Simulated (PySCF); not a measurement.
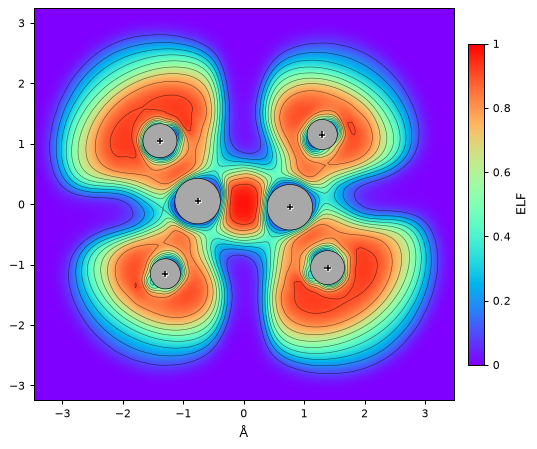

The electron localisation function on a plane through atoms (crosses mark nuclei in the plane; grey discs cover the cores).

Method: CAM-B3LYP/def2-SVPD, SCF density, gas phase (PySCF).

Candidates:
A. C$_{5}$H$_{8}$FP (SMILES C=CC/P=C(/C)F)
B. C$_{3}$H$_{11}$OPSi (SMILES COCCP[SiH3])
C. C$_{2}$F$_{2}$O$_{2}$ (SMILES O=C(F)C(=O)F)

Which system is this?

Candidate C: C$_{2}$F$_{2}$O$_{2}$ on the molecular plane, which holds O, C and F. C–O (1.18 Å): the ELF peaks at about 0.85 between the atoms (a multiple bond). C–F (1.32 Å): the ELF peaks at about 0.85 between the atoms: a shared but strongly polarised pair.

Timing: 3 timed runs behind this (TDDFT CAM-B3LYP/def2-SVPD; inputs of 6 to 17 atoms) needed 13 to 53 s of wall time each, on one thread (processor not recorded).
